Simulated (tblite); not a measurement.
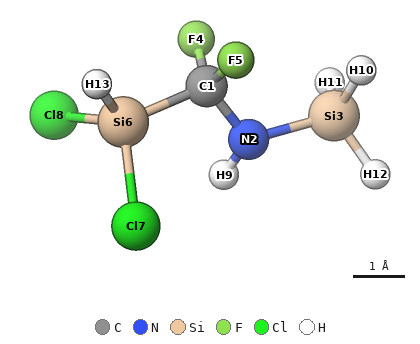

The input geometry (ball-and-stick view, seen at a tilt; atoms are numbered from 1 in the order of the input). Bond lengths as drawn: Cl–Si 2.13 to 2.14 Å, C–F 1.29 to 1.30 Å, C–N 1.43 Å, C–Si 1.85 Å, H–N 1.05 Å, H–Si 1.40 to 1.43 Å and N–Si 1.82 Å.

## Geometry relaxation of CH5Cl2F2NSi2 (charge +1)

System: CH5Cl2F2NSi2, charge +1, multiplicity 2.
Method: GFN2-xTB geometry optimisation, gas phase (tblite 0.8.0).

### Log
```
step      E/eV     max force
  0    -795.19740    5.057
  1    -795.84937    3.054
  2    -796.18064    1.269
  3    -796.27454    1.005
  4    -796.33794    0.680
  5    -796.38361    0.496
  6    -796.40571    0.380
  7    -796.42038    0.343
  8    -796.42956    0.306
  9    -796.43915    0.306
 10    -796.45099    0.376
 11    -796.46418    0.414
 12    -796.47552    0.278
 13    -796.48230    0.216
 14    -796.48602    0.208
 15    -796.49123    0.247
 16    -796.49975    0.295
 17    -796.51174    0.396
 18    -796.52551    0.394
 19    -796.53925    0.388
 20    -796.55160    0.337
 21    -796.56240    0.315
 22    -796.57410    0.343
 23    -796.58801    0.305
 24    -796.59996    0.282
 25    -796.60981    0.305
 26    -796.62056    0.300
 27    -796.63203    0.317
 28    -796.64349    0.296
 29    -796.65118    0.206
 30    -796.65566    0.171
 31    -796.66077    0.183
 32    -796.66755    0.238
 33    -796.67745    0.296
 34    -796.68619    0.249
 35    -796.69264    0.206
 36    -796.69883    0.183
 37    -796.70680    0.278
 38    -796.71663    0.294
 39    -796.72677    0.317
 40    -796.73465    0.383
 41    -796.73859    0.287
 42    -796.74524    0.189
 43    -796.75044    0.165
 44    -796.75516    0.198
 45    -796.75984    0.177
 46    -796.76602    0.237
 47    -796.77231    0.231
 48    -796.77774    0.138
 49    -796.78036    0.147
 50    -796.78375    0.154
 51    -796.78776    0.171
 52    -796.79191    0.171
 53    -796.79674    0.193
 54    -796.80286    0.263
 55    -796.80982    0.251
 56    -796.81533    0.197
 57    -796.81913    0.167
 58    -796.82122    0.115
 59    -796.82321    0.108
 60    -796.82472    0.080
 61    -796.82566    0.082
 62    -796.82668    0.092
 63    -796.82804    0.111
 64    -796.82981    0.108
 65    -796.83169    0.086
 66    -796.83301    0.068
 67    -796.83365    0.050
 68    -796.83398    0.045
 69    -796.83427    0.045
 70    -796.83474    0.064
 71    -796.83537    0.071
 72    -796.83589    0.052
 73    -796.83615    0.030
 74    -796.83627    0.024
 75    -796.83637    0.024
 76    -796.83650    0.028
 77    -796.83666    0.043
 78    -796.83683    0.045
 79    -796.83702    0.039
 80    -796.83721    0.050
 81    -796.83738    0.050
 82    -796.83753    0.035
 83    -796.83764    0.024
 84    -796.83772    0.023
 85    -796.83781    0.026
 86    -796.83790    0.029
 87    -796.83802    0.033
 88    -796.83819    0.041
 89    -796.83843    0.045
 90    -796.83869    0.045
 91    -796.83892    0.037
 92    -796.83912    0.034
 93    -796.83934    0.041
 94    -796.83966    0.072
 95    -796.84013    0.107
 96    -796.84073    0.114
 97    -796.84131    0.080
 98    -796.84176    0.048
 99    -796.84209    0.052
100    -796.84243    0.056
101    -796.84289    0.069
102    -796.84342    0.069
103    -796.84376    0.069
104    -796.84422    0.034
105    -796.84441    0.032
106    -796.84458    0.032
107    -796.84477    0.037
108    -796.84503    0.040
109    -796.84526    0.034
110    -796.84546    0.035
111    -796.84560    0.030
112    -796.84572    0.026
113    -796.84582    0.020
114    -796.84588    0.014
115    -796.84590    0.012
116    -796.84592    0.012
117    -796.84593    0.013
118    -796.84595    0.014
119    -796.84597    0.014
120    -796.84599    0.013
121    -796.84600    0.007
```

### Trajectory as extended XYZ (Å, eV, eV/Å), 17 of the 26 frames kept, from step=0 to step=121
```
13
Properties=species:S:1:pos:R:3:forces:R:3 step=0 energy=-795.19740
C    -1.0123    0.2626    0.4628    3.3850   1.6490  -0.1450
N     0.3285    0.7573    0.5336    0.1810   0.7520  -0.7530
Si    0.5862    2.2843    1.4860    0.1990  -0.9230  -0.2980
F    -1.7972    1.1273   -0.1175   -1.5640   1.2120  -0.6320
F    -1.4296    0.0200    1.6555   -1.0970  -0.1230   2.0900
Si   -1.0351   -1.3123   -0.5150    1.4870  -3.4480  -3.3880
Cl    0.8458   -2.3066   -0.3137   -1.4700   0.8900  -0.0850
Cl   -1.4015   -0.8557   -2.5624    0.3180  -0.1330   1.5930
H     0.8814    0.6813   -0.3527   -0.7840   0.1060   1.0570
H    -0.1791    2.2139    2.6598   -0.8810  -0.2450   1.0680
H     0.1492    3.3910    0.6990   -0.4410   0.6270  -0.8670
H     1.9538    2.4185    1.8095    1.1560  -0.1960   0.0000
H    -2.0737   -2.1614   -0.0295   -0.4910  -0.1690   0.3590
13
Properties=species:S:1:pos:R:3:forces:R:3 step=10 energy=-796.45099
C    -0.9182    0.3648    0.4884   -0.1420   0.0000   0.0270
N     0.3272    0.8469    0.5536   -0.0730   0.0050  -0.0480
Si    0.6223    2.3638    1.5630   -0.0330   0.0130   0.0180
F    -1.8666    1.0690   -0.1829    0.1280  -0.1700   0.0030
F    -1.4513    0.0592    1.6729   -0.0330   0.0580  -0.1020
Si   -0.9965   -1.5663   -0.6991   -0.0890  -0.1120   0.0460
Cl    0.8110   -2.2843   -0.3099   -0.2530   0.0570  -0.0650
Cl   -1.3702   -0.8364   -2.5063    0.1030  -0.1570   0.2830
H     0.8429    0.7977   -0.3114   -0.0170   0.1930  -0.0750
H    -0.2353    2.1564    2.7193    0.0550   0.0080   0.0380
H     0.1196    3.3865    0.6319    0.0730   0.0070   0.0960
H     2.0613    2.3146    1.7616   -0.0100  -0.0690  -0.0480
H    -2.1299   -2.1517    0.0344    0.2900   0.1650  -0.1740
13
Properties=species:S:1:pos:R:3:forces:R:3 step=15 energy=-796.49123
C    -0.9221    0.3554    0.4854   -0.0020   0.0490  -0.0210
N     0.3076    0.8756    0.5539   -0.0040   0.0350  -0.0480
Si    0.6277    2.3718    1.5853   -0.0050  -0.1300   0.0060
F    -1.8652    1.0044   -0.2380   -0.0580   0.0500  -0.0160
F    -1.4727    0.0823    1.6671    0.0030   0.0220  -0.0690
Si   -0.9976   -1.5815   -0.6818    0.1740   0.0520  -0.0630
Cl    0.7909   -2.3047   -0.3174    0.1290  -0.0960   0.0630
Cl   -1.3420   -0.8672   -2.4807    0.0040  -0.0350  -0.0900
H     0.8107    0.9220   -0.3197   -0.1470  -0.0260  -0.1140
H    -0.2168    2.1429    2.7417    0.0210   0.0360   0.1100
H     0.1433    3.3967    0.6560    0.0360   0.1170   0.0820
H     2.0682    2.2553    1.7267    0.0360   0.0090   0.0230
H    -2.1155   -2.1328    0.0369   -0.1860  -0.0820   0.1390
13
Properties=species:S:1:pos:R:3:forces:R:3 step=25 energy=-796.60981
C    -1.0080    0.4231    0.3722    0.0150   0.1480   0.0670
N     0.1342    1.1143    0.3971    0.1130  -0.0060  -0.0940
Si    0.6970    2.3110    1.6778   -0.0160  -0.0280  -0.1210
F    -1.9686    0.8831   -0.4648   -0.1280  -0.1030   0.2570
F    -1.5371    0.1828    1.5701   -0.1570  -0.0140  -0.1690
Si   -0.9109   -1.7071   -0.6199    0.1190   0.2440  -0.0640
Cl    0.8433   -2.4921   -0.2063   -0.0230   0.0570   0.1180
Cl   -1.1821   -1.1175   -2.4800    0.0180  -0.0860  -0.0670
H     0.4433    1.3347   -0.5408    0.0860   0.0690   0.0190
H    -0.0439    2.1060    2.9098   -0.0140  -0.1910  -0.0380
H     0.3136    3.5501    1.0031    0.0240   0.0940  -0.0240
H     2.1200    2.0192    1.6703    0.0430  -0.0520   0.0320
H    -2.0845   -2.0874    0.1269   -0.0810  -0.1320   0.0830
13
Properties=species:S:1:pos:R:3:forces:R:3 step=30 energy=-796.65566
C    -1.0390    0.4774    0.3454   -0.0520  -0.1300  -0.0510
N     0.0775    1.2089    0.3468   -0.0170  -0.0760  -0.0150
Si    0.7302    2.2984    1.6597    0.0270   0.0160   0.1260
F    -2.0469    0.8531   -0.4662   -0.0280   0.1110  -0.0780
F    -1.5710    0.1971    1.5292    0.1060   0.0520   0.1190
Si   -0.8893   -1.6837   -0.6068   -0.0340  -0.0550   0.0410
Cl    0.8355   -2.5008   -0.1237    0.0290   0.1290   0.1090
Cl   -1.1278   -1.2178   -2.5042    0.0040   0.0260  -0.0160
H     0.3848    1.4580   -0.5832   -0.0440   0.0020  -0.0500
H     0.0123    2.0068    2.8890   -0.0490  -0.1410  -0.0390
H     0.3575    3.5990    1.0974    0.1090   0.0000  -0.0170
H     2.1445    1.9339    1.6787   -0.1050   0.0210  -0.0920
H    -2.0517   -2.1099    0.1533    0.0530   0.0460  -0.0360
13
Properties=species:S:1:pos:R:3:forces:R:3 step=40 energy=-796.73465
C    -1.0939    0.5417    0.2936   -0.0340  -0.2300  -0.1490
N    -0.0279    1.3421    0.2375   -0.0470  -0.0860   0.0090
Si    0.7292    2.1904    1.6393    0.2750  -0.0840   0.2530
F    -2.1290    0.8452   -0.5070   -0.1450   0.0370   0.0490
F    -1.5512    0.2525    1.5109   -0.0550   0.0590  -0.1300
Si   -0.8507   -1.6520   -0.5519    0.1120   0.0270   0.0830
Cl    0.8753   -2.2660    0.1733    0.0230   0.0970   0.0220
Cl   -1.0044   -1.3569   -2.4888    0.0180   0.0430  -0.0030
H     0.1752    1.6796   -0.6930   -0.0190  -0.0020   0.0010
H     0.0226    1.6731    2.8041    0.0410   0.0840  -0.0760
H     0.5692    3.5903    1.2855   -0.1250   0.1400  -0.0310
H     2.1232    1.7772    1.5400    0.0230  -0.0950  -0.0290
H    -2.0212   -2.0967    0.1720   -0.0680   0.0120   0.0020
13
Properties=species:S:1:pos:R:3:forces:R:3 step=45 energy=-796.75984
C    -1.1067    0.5348    0.2555   -0.1020   0.1280   0.0660
N    -0.0664    1.3766    0.2169    0.0010  -0.0880  -0.0180
Si    0.7648    2.1452    1.6418   -0.0290  -0.0100  -0.1620
F    -2.1633    0.8262   -0.5211   -0.0300   0.0630  -0.1150
F    -1.5688    0.2710    1.4765   -0.0670  -0.1290   0.0990
Si   -0.8278   -1.6245   -0.5112   -0.0710  -0.0230   0.0570
Cl    0.9005   -2.1531    0.2705    0.0190   0.0590   0.0290
Cl   -0.9548   -1.3836   -2.4608    0.0380   0.0270   0.0160
H     0.0987    1.7665   -0.6996    0.0240  -0.0120  -0.0420
H     0.0310    1.5893    2.7609    0.0450   0.0400   0.1280
H     0.6070    3.5668    1.3442   -0.0490  -0.0120   0.0120
H     2.1337    1.6870    1.4703    0.0910  -0.0870  -0.0050
H    -2.0315   -2.0818    0.1716    0.1300   0.0470  -0.0640
13
Properties=species:S:1:pos:R:3:forces:R:3 step=55 energy=-796.80982
C    -1.2163    0.5688    0.2424    0.0010   0.1540  -0.1080
N    -0.1530    1.3865    0.1891   -0.0330  -0.0190   0.1380
Si    0.8110    2.0157    1.5900   -0.0620   0.1710  -0.1730
F    -2.2440    0.8725   -0.5622   -0.0340  -0.0280  -0.0210
F    -1.7010    0.3045    1.4575    0.0660   0.0610  -0.0750
Si   -0.7736   -1.5515   -0.4654   -0.1450   0.0270   0.0800
Cl    0.9296   -1.8186    0.4921    0.0040  -0.0480  -0.0380
Cl   -0.7839   -1.3852   -2.4294    0.0390   0.0020   0.1120
H    -0.0026    1.8206   -0.7129   -0.0920  -0.1250   0.0380
H     0.1540    1.4577    2.7515   -0.0220  -0.0610   0.1410
H     0.6413    3.4620    1.3919    0.0870  -0.1550   0.0290
H     2.1309    1.4682    1.2994    0.0280   0.0210  -0.0160
H    -1.9759   -2.0810    0.1715    0.1640   0.0000  -0.1060
13
Properties=species:S:1:pos:R:3:forces:R:3 step=60 energy=-796.82472
C    -1.2591    0.5989    0.2241   -0.0230  -0.0220   0.0200
N    -0.2026    1.4206    0.1828   -0.0390   0.0230  -0.0260
Si    0.8148    1.9723    1.5738    0.0200  -0.0220  -0.0190
F    -2.2804    0.8743   -0.5960    0.0100   0.0130   0.0030
F    -1.7447    0.3455    1.4387   -0.0680  -0.0050   0.0250
Si   -0.7558   -1.5159   -0.4372    0.0510  -0.0060  -0.0170
Cl    0.9313   -1.7306    0.5624    0.0240  -0.0380  -0.0130
Cl   -0.7021   -1.4044   -2.4027    0.0180   0.0440   0.0650
H    -0.0715    1.8430   -0.7264    0.0520   0.0120   0.0230
H     0.2161    1.3962    2.7666   -0.0300  -0.0220  -0.0280
H     0.6931    3.4185    1.4294    0.0400   0.0270  -0.0060
H     2.1138    1.3964    1.2315   -0.0140   0.0320  -0.0320
H    -1.9364   -2.0946    0.1684   -0.0420  -0.0350   0.0060
13
Properties=species:S:1:pos:R:3:forces:R:3 step=70 energy=-796.83474
C    -1.3001    0.6140    0.2267   -0.0020   0.0170   0.0010
N    -0.2463    1.4422    0.1941   -0.0160  -0.0110  -0.0210
Si    0.8202    1.9493    1.5607    0.0280   0.0190  -0.0540
F    -2.3016    0.8722   -0.6228    0.0500  -0.0220   0.0040
F    -1.8191    0.3775    1.4305    0.0000  -0.0090   0.0210
Si   -0.7340   -1.5107   -0.4010   -0.0130   0.0070   0.0010
Cl    0.9555   -1.7214    0.5967   -0.0320  -0.0100   0.0090
Cl   -0.6366   -1.3580   -2.3617    0.0030   0.0280   0.0140
H    -0.0908    1.8547   -0.7157   -0.0120  -0.0060   0.0080
H     0.2317    1.3456    2.7430   -0.0220  -0.0150   0.0080
H     0.7594    3.4030    1.4437   -0.0110  -0.0080   0.0130
H     2.1001    1.3720    1.1536   -0.0010  -0.0030  -0.0010
H    -1.9218   -2.1200    0.1676    0.0280   0.0120  -0.0010
13
Properties=species:S:1:pos:R:3:forces:R:3 step=80 energy=-796.83721
C    -1.3106    0.6175    0.2259   -0.0140   0.0210  -0.0030
N    -0.2644    1.4551    0.1856   -0.0020  -0.0120  -0.0130
Si    0.8277    1.9307    1.5402    0.0140   0.0050  -0.0120
F    -2.3075    0.8589   -0.6325    0.0110  -0.0070  -0.0040
F    -1.8360    0.3906    1.4288    0.0150  -0.0110   0.0100
Si   -0.7217   -1.4974   -0.3858   -0.0390   0.0110   0.0290
Cl    0.9390   -1.7099    0.6555    0.0180  -0.0130   0.0080
Cl   -0.5982   -1.3125   -2.3405    0.0150   0.0030  -0.0100
H    -0.1235    1.8720   -0.7243   -0.0010   0.0010   0.0050
H     0.2398    1.3006    2.7093   -0.0040  -0.0090   0.0250
H     0.7791    3.3864    1.4676   -0.0140   0.0060  -0.0050
H     2.0978    1.3489    1.1105    0.0050   0.0020  -0.0100
H    -1.9051   -2.1205    0.1750   -0.0030   0.0020  -0.0200
13
Properties=species:S:1:pos:R:3:forces:R:3 step=85 energy=-796.83781
C    -1.3106    0.6157    0.2251    0.0090  -0.0130   0.0140
N    -0.2624    1.4502    0.1827    0.0040   0.0090   0.0030
Si    0.8280    1.9288    1.5377    0.0040   0.0060   0.0120
F    -2.3084    0.8549   -0.6319    0.0000   0.0080   0.0090
F    -1.8307    0.3890    1.4307   -0.0060   0.0060   0.0030
Si   -0.7247   -1.4942   -0.3802    0.0150  -0.0020  -0.0210
Cl    0.9349   -1.7242    0.6615   -0.0080  -0.0010  -0.0010
Cl   -0.5905   -1.2919   -2.3347    0.0120  -0.0090   0.0170
H    -0.1210    1.8702   -0.7255   -0.0080  -0.0050  -0.0070
H     0.2440    1.3038    2.7138    0.0120  -0.0030  -0.0140
H     0.7676    3.3843    1.4614   -0.0060   0.0060  -0.0020
H     2.1003    1.3538    1.1041   -0.0050   0.0020  -0.0020
H    -1.9099   -2.1200    0.1708   -0.0220  -0.0050  -0.0120
13
Properties=species:S:1:pos:R:3:forces:R:3 step=95 energy=-796.84013
C    -1.3137    0.6141    0.2410   -0.0210  -0.0180   0.0090
N    -0.2631    1.4437    0.1716   -0.0170   0.0140  -0.0060
Si    0.8351    1.9306    1.5150    0.0350  -0.0160   0.0380
F    -2.3257    0.8547   -0.5978   -0.0170  -0.0120  -0.0190
F    -1.8153    0.3971    1.4562    0.0110   0.0040   0.0020
Si   -0.7288   -1.4912   -0.3634    0.0240   0.0290  -0.1000
Cl    0.8914   -1.7472    0.7284    0.0020  -0.0100   0.0290
Cl   -0.5062   -1.2474   -2.3077    0.0030  -0.0150   0.0260
H    -0.1424    1.8575   -0.7432    0.0060  -0.0100   0.0310
H     0.2907    1.2670    2.6907    0.0070   0.0260  -0.0240
H     0.7337    3.3854    1.4616    0.0110  -0.0090   0.0030
H     2.1084    1.3735    1.0598   -0.0060   0.0330  -0.0100
H    -1.9475   -2.1175    0.1034   -0.0370  -0.0150   0.0200
13
Properties=species:S:1:pos:R:3:forces:R:3 step=100 energy=-796.84243
C    -1.3244    0.6117    0.2602    0.0170  -0.0060  -0.0050
N    -0.2750    1.4410    0.1689    0.0000   0.0110   0.0310
Si    0.8479    1.9339    1.4928   -0.0090   0.0000   0.0010
F    -2.3481    0.8335   -0.5704    0.0020   0.0160  -0.0020
F    -1.8069    0.4133    1.4850   -0.0090  -0.0500  -0.0100
Si   -0.7331   -1.4922   -0.3631   -0.0150  -0.0070   0.0530
Cl    0.8313   -1.7944    0.8002   -0.0360   0.0050   0.0020
Cl   -0.4079   -1.2053   -2.2834    0.0020  -0.0060  -0.0380
H    -0.1631    1.8500   -0.7480   -0.0010  -0.0040  -0.0150
H     0.3459    1.2432    2.6680   -0.0170  -0.0070   0.0310
H     0.7136    3.3854    1.4699    0.0080   0.0190  -0.0040
H     2.1207    1.4134    1.0033    0.0280   0.0090  -0.0370
H    -1.9844   -2.1130    0.0318    0.0290   0.0200  -0.0080
13
Properties=species:S:1:pos:R:3:forces:R:3 step=110 energy=-796.84546
C    -1.3259    0.5999    0.2789    0.0110   0.0000  -0.0060
N    -0.2842    1.4385    0.1751    0.0180  -0.0050   0.0290
Si    0.8638    1.9477    1.4731   -0.0170  -0.0190   0.0030
F    -2.3664    0.8255   -0.5298   -0.0060   0.0150  -0.0150
F    -1.7865    0.3802    1.5090    0.0210   0.0100  -0.0140
Si   -0.7441   -1.4895   -0.3650   -0.0010  -0.0290   0.0120
Cl    0.7331   -1.8464    0.8903    0.0000   0.0020   0.0030
Cl   -0.3028   -1.1821   -2.2606    0.0010   0.0030  -0.0080
H    -0.1802    1.8341   -0.7494   -0.0200   0.0010   0.0190
H     0.4106    1.2245    2.6519    0.0110   0.0130  -0.0170
H     0.6895    3.3964    1.4797   -0.0020  -0.0020  -0.0020
H     2.1375    1.4841    0.9258   -0.0170   0.0020  -0.0040
H    -2.0281   -2.0926   -0.0637    0.0010   0.0080  -0.0010
13
Properties=species:S:1:pos:R:3:forces:R:3 step=115 energy=-796.84590
C    -1.3258    0.5982    0.2786   -0.0030   0.0020  -0.0010
N    -0.2873    1.4403    0.1772   -0.0020  -0.0010  -0.0070
Si    0.8661    1.9472    1.4683    0.0090   0.0020  -0.0070
F    -2.3671    0.8234   -0.5301    0.0060   0.0080   0.0020
F    -1.7839    0.3759    1.5089   -0.0030   0.0000   0.0050
Si   -0.7441   -1.4937   -0.3619    0.0070   0.0050  -0.0030
Cl    0.7156   -1.8513    0.9128    0.0010  -0.0070   0.0020
Cl   -0.2774   -1.1806   -2.2511    0.0000  -0.0050   0.0000
H    -0.1943    1.8460   -0.7438   -0.0030   0.0070   0.0030
H     0.4305    1.2182    2.6481   -0.0070  -0.0050   0.0080
H     0.6885    3.3956    1.4860   -0.0020  -0.0060  -0.0040
H     2.1329    1.4873    0.9032   -0.0010   0.0060   0.0000
H    -2.0371   -2.0862   -0.0808   -0.0010  -0.0040   0.0020
13
Properties=species:S:1:pos:R:3:forces:R:3 step=121 energy=-796.84600
C    -1.3253    0.6004    0.2764    0.0020  -0.0050  -0.0010
N    -0.2878    1.4438    0.1771    0.0010  -0.0010   0.0020
Si    0.8663    1.9455    1.4694   -0.0030  -0.0010   0.0070
F    -2.3647    0.8258   -0.5341   -0.0030   0.0020   0.0020
F    -1.7851    0.3753    1.5059   -0.0010   0.0030  -0.0030
Si   -0.7420   -1.4949   -0.3619   -0.0030   0.0010   0.0010
Cl    0.7193   -1.8531    0.9112   -0.0020   0.0000  -0.0030
Cl   -0.2821   -1.1893   -2.2538    0.0020  -0.0010   0.0030
H    -0.1986    1.8570   -0.7409   -0.0010   0.0010   0.0000
H     0.4259    1.2171    2.6488    0.0010   0.0010  -0.0060
H     0.6924    3.3941    1.4875   -0.0020  -0.0010  -0.0020
H     2.1325    1.4850    0.9043    0.0050  -0.0010   0.0000
H    -2.0343   -2.0867   -0.0744    0.0040   0.0010   0.0000
```

This output came from the following input.

### Input file
```
{"job": {"kind": "relax", "xc": "GFN2-xTB", "basis": "xTB"}, "charge": 1, "multiplicity": 2}
C     -1.012308     0.262581     0.462806
N      0.328517     0.757347     0.533586
Si     0.586166     2.284304     1.485984
F     -1.797211     1.127303    -0.117458
F     -1.429551     0.019971     1.655532
Si    -1.035089    -1.312319    -0.514970
Cl     0.845790    -2.306564    -0.313675
Cl    -1.401490    -0.855657    -2.562434
H      0.881416     0.681293    -0.352676
H     -0.179059     2.213916     2.659785
H      0.149212     3.391015     0.699010
H      1.953798     2.418454     1.809469
H     -2.073744    -2.161360    -0.029532
```

The first line tells a small driver script what to run in tblite; the rest is the geometry in Å.

Launch command:
```bash
OMP_NUM_THREADS=1 python <driver script> task.json out
```

### Summary

- outcome: converged
- total energy: −796.8460 eV
- hardware: 1 CPU thread, shared host
- wall time: 4.8 s
- peak memory: 0.18 GiB

Hardware: one thread of Arm Neoverse V1. The machine was shared with other jobs.
